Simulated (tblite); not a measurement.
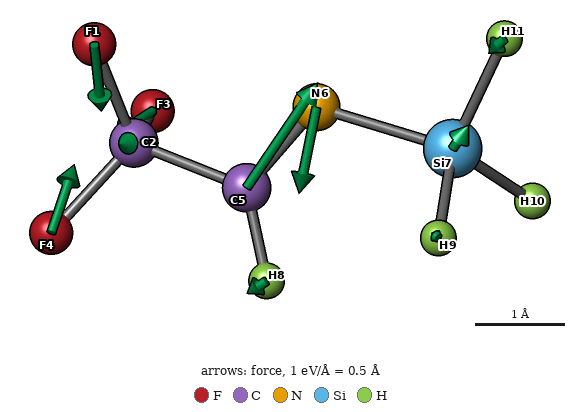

Starting geometry of C2H4F3NSi with the computed forces as green arrows. Style: ball-and-stick. Shown at a tilt.

Method: tblite, GFN2-xTB geometry optimisation, gas phase. 

Q: What follows when this structure is relaxed?

A: It isn't relaxed: the largest force vector, on C5, is 2.97 eV/Å. The final displacements have little in common with the starting forces (cosine between the two patterns 0.25). H10 moves most after the best rigid fit: 1.07 Å. Largest moves by element: H 1.07 Å, F 1.05 Å, N 0.27 Å, Si 0.11 Å, C 0.08 Å. Near-neighbour distances that change, for instance: F1–C2 1.387 → 1.330 Å, N6–Si7 1.775 → 1.731 Å, C2–F4 1.387 → 1.345 Å, C5–N6 1.280 → 1.239 Å. Among the angles between lasting bonds that change: C5–N6–Si7 119.4° → 134.9°, C2–C5–H8 121.7° → 112.1°, N6–Si7–H10 110.8° → 101.5°. Among other motions, groups turn about N6–Si7 by about 50°, C2–C5 by about 35°. After 122 geometry steps the energy has fallen by 11.0 kcal/mol. The run took 0.47 s on 1 thread of Arm Neoverse V2 (shared host).
